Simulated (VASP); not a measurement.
# Geometry relaxation, with input and output: Ti2TeAs2 (part 1 of 6)

Ti2TeAs2 (I4mm, 5 atoms in the cell), computed with Kohn-Sham DFT of a periodic cell, PBE, VASP PAW PBE potentials, recommended, no spin polarisation (VASP 6.6.1).

The structure was built on a prototype by a generator; it need not be a known phase. The run did not end well.

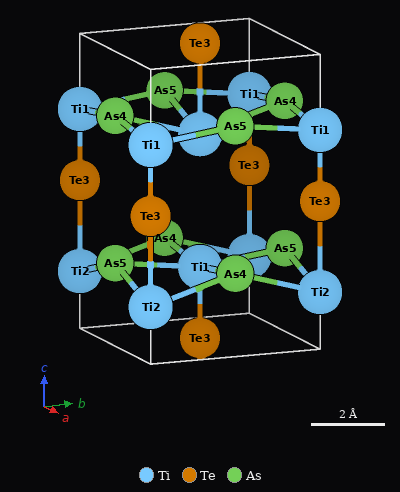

Figure 1. The structure as given in the input (ball-and-stick view of the cell 2 times as large as that of the calculation, set on its symmetry axes, seen slightly off an axis; atoms are numbered from 1 in the order of the input). Near neighbours in the crystal (not all of them lie inside the picture): Ti has 4 As at 2.55 to 2.63 Å and 1 Te at 2.01 to 2.56 Å; Te has 2 Ti at 2.01 to 2.56 Å; As has 4 Ti at 2.55 to 2.63 Å.

## INCAR
```
PREC     = Normal         # precision mode
ENCUT    = 520            # plane-wave cutoff, eV
EDIFF    = 1E-4           # SCF threshold, eV
ISMEAR   = 0              # smearing method
SIGMA    = 0.15           # smearing width, eV
LREAL    = False          # projectors in reciprocal space
LASPH    = True           # aspherical terms in the spheres
NELM     = 60             # most SCF steps
ALGO     = Fast           # electronic algorithm
ISIF     = 3              # what is computed and relaxed
LWAVE    = False          # write WAVECAR
LCHARG   = False          # write CHGCAR
GGA      = PE             # functional
IBRION   = 2              # ionic algorithm
NSW      = 24             # ionic steps
EDIFFG   = -0.08          # ionic threshold
```

## KPOINTS
```
Automatic mesh
0
Gamma
  4 4 4
```

## POSCAR
```
Ti2TeAs2
1.0
   -2.5303370800      2.5303370800      4.1563459200
    2.5303370800     -2.5303370800      4.1563459200
    2.5303370800      2.5303370800     -4.1563459200
Ti Te As
2 1 2
Direct
    0.7436763400      0.7436763400      0.0000000000
    0.1937527500      0.1937527500      0.0000000000
    0.5022701400      0.5022701400      0.0000000000
    0.7816310100      0.2816310100      0.5000000000
    0.2816310100      0.7816310100      0.5000000000
```

Run on 1 thread of Intel Xeon @ 2.50GHz (Skylake/Cascade Lake), 64 GiB of memory available, shared host.

Run as:
```bash
cat potpaw_PBE.64/Ti_sv/POTCAR potpaw_PBE.64/Te/POTCAR potpaw_PBE.64/As/POTCAR > POTCAR
mpirun -np 1 vasp_std > vasp.out
```

## OSZICAR
```
N       E                     dE             d eps       ncg     rms          rms(c)
DAV:   1     0.430335897158E+03    0.43034E+03   -0.19815E+04   624   0.171E+03
DAV:   2     0.260081947196E+02   -0.40433E+03   -0.40099E+03   648   0.481E+02
DAV:   3    -0.256514912138E+02   -0.51660E+02   -0.50849E+02  1096   0.141E+02
DAV:   4    -0.301852179178E+02   -0.45337E+01   -0.45134E+01   936   0.379E+01
DAV:   5    -0.304660598524E+02   -0.28084E+00   -0.28080E+00   920   0.787E+00    0.202E+01
RMM:   6    -0.273831838230E+02    0.30829E+01   -0.50477E+01   908   0.402E+01    0.960E+00
RMM:   7    -0.257422291481E+02    0.16410E+01   -0.43880E+00   764   0.177E+01    0.583E+00
RMM:   8    -0.258766956163E+02   -0.13447E+00   -0.26006E+00   904   0.764E+00    0.380E+00
RMM:   9    -0.257957527147E+02    0.80943E-01   -0.72977E-01   910   0.610E+00    0.765E-01
RMM:  10    -0.258459823362E+02   -0.50230E-01   -0.56458E-01  1017   0.299E+00    0.684E-01
RMM:  11    -0.258540573836E+02   -0.80750E-02   -0.14078E-01   964   0.242E+00    0.437E-01
RMM:  12    -0.258649245403E+02   -0.10867E-01   -0.14161E-01   958   0.181E+00    0.380E-01
RMM:  13    -0.258695244200E+02   -0.45999E-02   -0.71054E-02   973   0.119E+00    0.253E-01
RMM:  14    -0.258742893260E+02   -0.47649E-02   -0.57080E-02   982   0.908E-01    0.155E-01
RMM:  15    -0.258763294104E+02   -0.20401E-02   -0.23309E-02   908   0.686E-01    0.103E-01
RMM:  16    -0.258784169728E+02   -0.20876E-02   -0.22753E-02   916   0.627E-01    0.611E-02
RMM:  17    -0.258796712688E+02   -0.12543E-02   -0.14207E-02   815   0.452E-01    0.457E-02
RMM:  18    -0.258806848107E+02   -0.10135E-02   -0.10677E-02   755   0.341E-01    0.646E-02
RMM:  19    -0.258813876337E+02   -0.70282E-03   -0.75323E-03   731   0.289E-01    0.696E-02
RMM:  20    -0.258819456242E+02   -0.55799E-03   -0.58391E-03   604   0.248E-01    0.927E-02
RMM:  21    -0.258823969607E+02   -0.45134E-03   -0.48587E-03   608   0.225E-01    0.106E-01
RMM:  22    -0.258828180101E+02   -0.42105E-03   -0.37323E-03   613   0.214E-01    0.150E-01
RMM:  23    -0.258832418865E+02   -0.42388E-03   -0.37616E-03   689   0.202E-01    0.189E-01
RMM:  24    -0.258834682101E+02   -0.22632E-03   -0.23073E-03   529   0.174E-01    0.203E-01
RMM:  25    -0.258836729891E+02   -0.20478E-03   -0.22076E-03   536   0.164E-01    0.213E-01
RMM:  26    -0.258838086684E+02   -0.13568E-03   -0.15534E-03   516   0.150E-01    0.219E-01
RMM:  27    -0.258839346854E+02   -0.12602E-03   -0.14029E-03   493   0.140E-01    0.226E-01
RMM:  28    -0.258840154585E+02   -0.80773E-04   -0.10221E-03   475   0.135E-01    0.230E-01
RMM:  29    -0.258841067858E+02   -0.91327E-04   -0.96956E-04   504   0.129E-01
   1 F= -.25884107E+02 E0= -.25851913E+02  d E =-.258841E+02
       N       E                     dE             d eps       ncg     rms          rms(c)
DAV:   1    -0.875620669385E+02   -0.61678E+02   -0.33894E+03   984   0.556E+02    0.984E+01
RMM:   2    -0.346327287265E+02    0.52929E+02   -0.72441E+02   839   0.258E+02    0.270E+01
RMM:   3    -0.253700346225E+02    0.92627E+01   -0.16805E+02   904   0.102E+02    0.199E+01
RMM:   4    -0.193925655664E+02    0.59775E+01   -0.75805E+01   922   0.595E+01    0.154E+01
RMM:   5    -0.189450558526E+02    0.44751E+00   -0.70444E+01   870   0.522E+01    0.929E+00
RMM:   6    -0.211976703706E+02   -0.22526E+01   -0.34588E+01   979   0.248E+01    0.750E+00
RMM:   7    -0.226259104326E+02   -0.14282E+01   -0.18823E+01   982   0.139E+01    0.803E+00
RMM:   8    -0.244445911333E+02   -0.18187E+01   -0.13194E+01   992   0.108E+01    0.968E+00
RMM:   9    -0.238535475459E+02    0.59104E+00   -0.80586E+00   926   0.131E+01    0.454E+00
RMM:  10    -0.242651789943E+02   -0.41163E+00   -0.71402E+00   942   0.106E+01    0.323E+00
RMM:  11    -0.248795390946E+02   -0.61436E+00   -0.71199E+00  1004   0.711E+00    0.308E+00
RMM:  12    -0.259000006767E+02   -0.10205E+01   -0.77099E+00   988   0.907E+00    0.549E+00
RMM:  13    -0.256303640757E+02    0.26964E+00   -0.34549E+00   927   0.662E+00    0.472E+00
RMM:  14    -0.257428302270E+02   -0.11247E+00   -0.30952E+00   969   0.439E+00    0.476E+00
RMM:  15    -0.257724293136E+02   -0.29599E-01   -0.15556E+00  1008   0.342E+00    0.448E+00
RMM:  16    -0.259533135890E+02   -0.18088E+00   -0.15058E+00  1011   0.277E+00    0.489E+00
RMM:  17    -0.255993819706E+02    0.35393E+00   -0.19898E+00  1007   0.576E+00    0.186E+00
RMM:  18    -0.258354563514E+02   -0.23607E+00   -0.27020E+00   999   0.343E+00    0.122E+00
RMM:  19    -0.259304222791E+02   -0.94966E-01   -0.88661E-01  1054   0.222E+00    0.140E+00
RMM:  20    -0.260088817778E+02   -0.78459E-01   -0.79395E-01   983   0.173E+00    0.158E+00
RMM:  21    -0.260657534928E+02   -0.56872E-01   -0.55718E-01   922   0.149E+00    0.173E+00
RMM:  22    -0.261183825846E+02   -0.52629E-01   -0.51430E-01   861   0.131E+00    0.187E+00
RMM:  23    -0.261699091323E+02   -0.51527E-01   -0.44095E-01   902   0.127E+00    0.205E+00
RMM:  24    -0.261786101134E+02   -0.87010E-02   -0.31236E-01  1007   0.157E+00    0.212E+00
RMM:  25    -0.262502881831E+02   -0.71678E-01   -0.45795E-01   975   0.133E+00    0.252E+00
RMM:  26    -0.263127479976E+02   -0.62460E-01   -0.34855E-01   957   0.118E+00    0.283E+00
RMM:  27    -0.263513898414E+02   -0.38642E-01   -0.30761E-01   916   0.992E-01    0.298E+00
RMM:  28    -0.263876104492E+02   -0.36221E-01   -0.29086E-01   846   0.898E-01    0.310E+00
RMM:  29    -0.265023303491E+02   -0.11472E+00   -0.37051E-01  1041   0.141E+00    0.350E+00
RMM:  30    -0.264032541114E+02    0.99076E-01   -0.22270E-01  1021   0.168E+00    0.317E+00
RMM:  31    -0.263095882827E+02    0.93666E-01   -0.46198E-01  1110   0.211E+00    0.232E+00
RMM:  32    -0.262993626314E+02    0.10226E-01   -0.51258E-01  1048   0.164E+00    0.184E+00
RMM:  33    -0.263050840477E+02   -0.57214E-02   -0.22623E-01   986   0.108E+00    0.162E+00
RMM:  34    -0.263224061808E+02   -0.17322E-01   -0.22289E-01   914   0.840E-01    0.156E+00
RMM:  35    -0.263372734011E+02   -0.14867E-01   -0.15162E-01   800   0.675E-01    0.159E+00
RMM:  36    -0.263517642444E+02   -0.14491E-01   -0.26118E-01   999   0.114E+00    0.156E+00
RMM:  37    -0.264053197366E+02   -0.53555E-01   -0.41513E-01   959   0.123E+00    0.207E+00
RMM:  38    -0.264161961961E+02   -0.10876E-01   -0.17366E-01   845   0.801E-01    0.213E+00
RMM:  39    -0.264386040308E+02   -0.22408E-01   -0.22933E-01   802   0.697E-01    0.232E+00
RMM:  40    -0.264527317071E+02   -0.14128E-01   -0.15571E-01   729   0.606E-01    0.241E+00
RMM:  41    -0.264610277383E+02   -0.82960E-02   -0.15693E-01   912   0.697E-01    0.247E+00
RMM:  42    -0.264673052609E+02   -0.62775E-02   -0.13734E-01   730   0.524E-01    0.250E+00
RMM:  43    -0.264920699473E+02   -0.24765E-01   -0.15039E-01   817   0.609E-01    0.271E+00
RMM:  44    -0.264937705289E+02   -0.17006E-02   -0.11482E-01   723   0.494E-01    0.269E+00
RMM:  45    -0.265059782244E+02   -0.12208E-01   -0.12436E-01   698   0.485E-01    0.283E+00
RMM:  46    -0.265142140645E+02   -0.82358E-02   -0.10258E-01   589   0.412E-01    0.288E+00
RMM:  47    -0.265012754500E+02    0.12939E-01   -0.83688E-02   875   0.579E-01    0.270E+00
RMM:  48    -0.265167583871E+02   -0.15483E-01   -0.95947E-02   767   0.476E-01    0.282E+00
RMM:  49    -0.265291312965E+02   -0.12373E-01   -0.83292E-02   690   0.415E-01    0.295E+00
RMM:  50    -0.265399164384E+02   -0.10785E-01   -0.80015E-02   669   0.386E-01    0.304E+00
RMM:  51    -0.265518104987E+02   -0.11894E-01   -0.78023E-02   707   0.409E-01    0.315E+00
RMM:  52    -0.265429557741E+02    0.88547E-02   -0.62505E-02   798   0.466E-01    0.308E+00
RMM:  53    -0.265390549878E+02    0.39008E-02   -0.57260E-02   676   0.371E-01    0.306E+00
RMM:  54    -0.265314550208E+02    0.76000E-02   -0.48702E-02   774   0.405E-01    0.292E+00
RMM:  55    -0.265387365197E+02   -0.72815E-02   -0.46788E-02   578   0.300E-01    0.296E+00
RMM:  56    -0.265323124801E+02    0.64240E-02   -0.40070E-02   741   0.376E-01    0.287E+00
RMM:  57    -0.265223945651E+02    0.99179E-02   -0.40376E-02   926   0.510E-01    0.288E+00
RMM:  58    -0.265313873895E+02   -0.89928E-02   -0.35716E-02   684   0.353E-01    0.302E+00
RMM:  59    -0.265203040270E+02    0.11083E-01   -0.29962E-02   802   0.411E-01    0.283E+00
RMM:  60    -0.265209328391E+02   -0.62881E-03   -0.33459E-02   629   0.273E-01
   2 F= -.26520933E+02 E0= -.26483719E+02  d E =-.636826E+00
       N       E                     dE             d eps       ncg     rms          rms(c)
DAV:   1    -0.268227253129E+02   -0.30242E+00   -0.17137E+00   736   0.540E-01    0.325E+00
RMM:   2    -0.282647552885E+02   -0.14420E+01   -0.51061E+00   906   0.122E+01    0.981E+00
RMM:   3    -0.268239961878E+02    0.14408E+01   -0.10339E+00   744   0.877E+00    0.212E+00
RMM:   4    -0.267790035146E+02    0.44993E-01   -0.25338E-01   849   0.246E+00    0.123E+00
RMM:   5    -0.267972249915E+02   -0.18221E-01   -0.32064E-01   889   0.285E+00    0.101E+00
RMM:   6    -0.267877594011E+02    0.94656E-02   -0.49596E-02   843   0.140E+00    0.453E-01
RMM:   7    -0.267871341115E+02    0.62529E-03   -0.30644E-02   917   0.605E-01    0.168E-01
RMM:   8    -0.267880999541E+02   -0.96584E-03   -0.14713E-02   847   0.388E-01    0.595E-02
RMM:   9    -0.267890971497E+02   -0.99720E-03   -0.10477E-02   722   0.270E-01    0.286E-02
RMM:  10    -0.267897775545E+02   -0.68040E-03   -0.71504E-03   628   0.206E-01    0.326E-02
RMM:  11    -0.267903394498E+02   -0.56190E-03   -0.60520E-03   599   0.166E-01    0.119E-02
RMM:  12    -0.267908313188E+02   -0.49187E-03   -0.51767E-03   601   0.148E-01    0.739E-03
RMM:  13    -0.267912329116E+02   -0.40159E-03   -0.42447E-03   522   0.127E-01    0.557E-03
RMM:  14    -0.267916114672E+02   -0.37856E-03   -0.39843E-03   437   0.120E-01    0.432E-03
RMM:  15    -0.267919120225E+02   -0.30056E-03   -0.32466E-03   470   0.116E-01    0.375E-03
RMM:  16    -0.267922186098E+02   -0.30659E-03   -0.32462E-03   408   0.107E-01    0.274E-03
RMM:  17    -0.267924343151E+02   -0.21571E-03   -0.23665E-03   447   0.106E-01    0.325E-03
RMM:  18    -0.267926887985E+02   -0.25448E-03   -0.27436E-03   419   0.107E-01    0.375E-03
RMM:  19    -0.267928521012E+02   -0.16330E-03   -0.18330E-03   408   0.100E-01    0.666E-03
RMM:  20    -0.267930564326E+02   -0.20433E-03   -0.22365E-03   380   0.977E-02    0.115E-02
RMM:  21    -0.267931787986E+02   -0.12237E-03   -0.14307E-03   410   0.950E-02    0.131E-02
RMM:  22    -0.267933424267E+02   -0.16363E-03   -0.18266E-03   374   0.926E-02    0.145E-02
RMM:  23    -0.267934334435E+02   -0.91017E-04   -0.11110E-03   384   0.925E-02    0.156E-02
RMM:  24    -0.267935601322E+02   -0.12669E-03   -0.14810E-03   389   0.928E-02    0.167E-02
RMM:  25    -0.267936311465E+02   -0.71014E-04   -0.92110E-04   373   0.905E-02
   3 F= -.26793631E+02 E0= -.26750831E+02  d E =-.909524E+00
       N       E                     dE             d eps       ncg     rms          rms(c)
DAV:   1    -0.275981395428E+02   -0.80458E+00   -0.43541E+01   760   0.845E+01    0.610E+00
RMM:   2    -0.274892479384E+02    0.10889E+00   -0.74686E+00   814   0.227E+01    0.572E+00
RMM:   3    -0.273749584953E+02    0.11429E+00   -0.21035E+00   802   0.123E+01    0.429E+00
RMM:   4    -0.271794138770E+02    0.19554E+00   -0.79472E-01   888   0.699E+00    0.230E+00
RMM:   5    -0.270992612522E+02    0.80153E-01   -0.41532E-01   863   0.448E+00    0.635E-01
RMM:   6    -0.271153118370E+02   -0.16051E-01   -0.23575E-01   950   0.217E+00    0.421E-01
RMM:   7    -0.271201589317E+02   -0.48471E-02   -0.69151E-02   954   0.125E+00    0.208E-01
RMM:   8    -0.271251816065E+02   -0.50227E-02   -0.55151E-02  1032   0.847E-01    0.158E-01
RMM:   9    -0.271276194207E+02   -0.24378E-02   -0.29529E-02   896   0.664E-01    0.506E-02
RMM:  10    -0.271303217135E+02   -0.27023E-02   -0.28453E-02   809   0.514E-01    0.679E-02
RMM:  11    -0.271318538851E+02   -0.15322E-02   -0.16967E-02   755   0.424E-01    0.541E-02
RMM:  12    -0.271333494208E+02   -0.14955E-02   -0.15751E-02   708   0.350E-01    0.855E-02
RMM:  13    -0.271342042026E+02   -0.85478E-03   -0.97485E-03   675   0.310E-01    0.651E-02
RMM:  14    -0.271350530271E+02   -0.84882E-03   -0.92411E-03   675   0.267E-01    0.697E-02
RMM:  15    -0.271355893649E+02   -0.53634E-03   -0.59931E-03   578   0.234E-01    0.686E-02
RMM:  16    -0.271361357291E+02   -0.54636E-03   -0.56200E-03   566   0.212E-01    0.914E-02
RMM:  17    -0.271364327600E+02   -0.29703E-03   -0.39600E-03   634   0.200E-01    0.676E-02
RMM:  18    -0.271367406566E+02   -0.30790E-03   -0.37378E-03   633   0.184E-01    0.504E-02
RMM:  19    -0.271369588606E+02   -0.21820E-03   -0.24864E-03   549   0.161E-01    0.484E-02
RMM:  20    -0.271371696292E+02   -0.21077E-03   -0.23197E-03   499   0.147E-01    0.520E-02
RMM:  21    -0.271373131356E+02   -0.14351E-03   -0.17246E-03   537   0.140E-01    0.477E-02
RMM:  22    -0.271374489007E+02   -0.13577E-03   -0.15282E-03   455   0.127E-01    0.502E-02
RMM:  23    -0.271375552415E+02   -0.10634E-03   -0.12099E-03   461   0.121E-01    0.531E-02
RMM:  24    -0.271376429799E+02   -0.87738E-04   -0.10809E-03   460   0.117E-01    0.513E-02
RMM:  25    -0.271377147173E+02   -0.71737E-04   -0.88622E-04   447   0.111E-01
   4 F= -.27137715E+02 E0= -.27100553E+02  d E =-.344084E+00
       N       E                     dE             d eps       ncg     rms          rms(c)
DAV:   1    -0.273978657102E+02   -0.26022E+00   -0.19597E+01   712   0.582E+01    0.397E+00
RMM:   2    -0.273388762087E+02    0.58990E-01   -0.31365E+00   798   0.151E+01    0.286E+00
RMM:   3    -0.273178955906E+02    0.20981E-01   -0.88698E-01   804   0.786E+00    0.243E+00
RMM:   4    -0.272440453832E+02    0.73850E-01   -0.32880E-01   909   0.446E+00    0.127E+00
RMM:   5    -0.272275903960E+02    0.16455E-01   -0.15730E-01   895   0.271E+00    0.334E-01
RMM:   6    -0.272336315799E+02   -0.60412E-02   -0.77786E-02   985   0.138E+00    0.222E-01
RMM:   7    -0.272366632430E+02   -0.30317E-02   -0.33610E-02  1000   0.785E-01    0.125E-01
RMM:   8    -0.272385576672E+02   -0.18944E-02   -0.20314E-02   923   0.562E-01    0.728E-02
RMM:   9    -0.272399487217E+02   -0.13911E-02   -0.15039E-02   812   0.437E-01    0.243E-02
RMM:  10    -0.272409013308E+02   -0.95261E-03   -0.10189E-02   774   0.349E-01    0.240E-02
RMM:  11    -0.272416412536E+02   -0.73992E-03   -0.79719E-03   711   0.296E-01    0.118E-02
RMM:  12    -0.272421968986E+02   -0.55565E-03   -0.59987E-03   650   0.252E-01    0.607E-03
RMM:  13    -0.272426269215E+02   -0.43002E-03   -0.46522E-03   634   0.218E-01    0.776E-03
RMM:  14    -0.272429623566E+02   -0.33544E-03   -0.35910E-03   553   0.188E-01    0.275E-02
RMM:  15    -0.272432303736E+02   -0.26802E-03   -0.29310E-03   545   0.172E-01    0.302E-02
RMM:  16    -0.272434439400E+02   -0.21357E-03   -0.23607E-03   523   0.160E-01    0.318E-02
RMM:  17    -0.272436129058E+02   -0.16897E-03   -0.18862E-03   492   0.146E-01    0.358E-02
RMM:  18    -0.272437517086E+02   -0.13880E-03   -0.15692E-03   528   0.134E-01    0.356E-02
RMM:  19    -0.272438613298E+02   -0.10962E-03   -0.12322E-03   464   0.124E-01    0.378E-02
RMM:  20    -0.272439526957E+02   -0.91366E-04   -0.10544E-03   473   0.118E-01    0.403E-02
RMM:  21    -0.272440255015E+02   -0.72806E-04   -0.86439E-04   449   0.112E-01
   5 F= -.27244026E+02 E0= -.27212519E+02  d E =-.450394E+00
       N       E                     dE             d eps       ncg     rms          rms(c)
DAV:   1    -0.277731016030E+02   -0.52915E+00   -0.76182E+01   696   0.114E+02    0.783E+00
RMM:   2    -0.275209299788E+02    0.25217E+00   -0.11211E+01   787   0.288E+01    0.525E+00
RMM:   3    -0.273858181682E+02    0.13511E+00   -0.31143E+00   802   0.147E+01    0.395E+00
RMM:   4    -0.272010063295E+02    0.18481E+00   -0.12414E+00   910   0.817E+00    0.189E+00
RMM:   5    -0.271937330988E+02    0.72732E-02   -0.61356E-01   901   0.516E+00    0.752E-01
RMM:   6    -0.272086270447E+02   -0.14894E-01   -0.23574E-01   921   0.272E+00    0.498E-01
RMM:   7    -0.272226836297E+02   -0.14057E-01   -0.15246E-01   963   0.167E+00    0.254E-01
RMM:   8    -0.272286597625E+02   -0.59761E-02   -0.67234E-02   964   0.109E+00    0.179E-01
RMM:   9    -0.272344610628E+02   -0.58013E-02   -0.60041E-02   962   0.783E-01    0.662E-02
RMM:  10    -0.272373817460E+02   -0.29207E-02   -0.32402E-02   831   0.580E-01    0.486E-02
RMM:  11    -0.272400977014E+02   -0.27160E-02   -0.28790E-02   739   0.464E-01    0.344E-02
RMM:  12    -0.272418815167E+02   -0.17838E-02   -0.19091E-02   743   0.397E-01    0.258E-02
RMM:  13    -0.272434674066E+02   -0.15859E-02   -0.16797E-02   654   0.331E-01    0.138E-02
RMM:  14    -0.272445692120E+02   -0.11018E-02   -0.11785E-02   618   0.284E-01    0.109E-02
RMM:  15    -0.272455652103E+02   -0.99600E-03   -0.10538E-02   606   0.250E-01    0.129E-02
RMM:  16    -0.272462885277E+02   -0.72332E-03   -0.76974E-03   511   0.221E-01    0.238E-02
RMM:  17    -0.272469328430E+02   -0.64432E-03   -0.68850E-03   575   0.204E-01    0.203E-02
RMM:  18    -0.272474143557E+02   -0.48151E-03   -0.52045E-03   568   0.190E-01    0.138E-02
RMM:  19    -0.272478443164E+02   -0.42996E-03   -0.46117E-03   503   0.170E-01    0.138E-02
RMM:  20    -0.272481762989E+02   -0.33198E-03   -0.35763E-03   519   0.159E-01    0.121E-02
RMM:  21    -0.272484676676E+02   -0.29137E-03   -0.31373E-03   455   0.145E-01    0.165E-02
RMM:  22    -0.272487016797E+02   -0.23401E-03   -0.25341E-03   429   0.136E-01    0.188E-02
RMM:  23    -0.272488983537E+02   -0.19667E-03   -0.21392E-03   436   0.128E-01    0.210E-02
RMM:  24    -0.272490598557E+02   -0.16150E-03   -0.17832E-03   404   0.120E-01    0.234E-02
RMM:  25    -0.272492041362E+02   -0.14428E-03   -0.15920E-03   404   0.119E-01    0.274E-02
RMM:  26    -0.272493214721E+02   -0.11734E-03   -0.12998E-03   388   0.111E-01    0.318E-02
RMM:  27    -0.272494285043E+02   -0.10703E-03   -0.12111E-03   417   0.110E-01    0.330E-02
RMM:  28    -0.272495321371E+02   -0.10363E-03   -0.10146E-03   516   0.114E-01    0.495E-02
RMM:  29    -0.272496114291E+02   -0.79292E-04   -0.89650E-04   425   0.103E-01
   6 F= -.27249611E+02 E0= -.27226029E+02  d E =-.455980E+00
       N       E                     dE             d eps       ncg     rms          rms(c)
```

Timing: the PBE cell relaxation behind this (5 atoms in its input) lasted 13 min of wall time on one MPI rank of Intel Xeon Platinum 8259CL (Skylake/Cascade Lake). The machine was shared with other jobs.
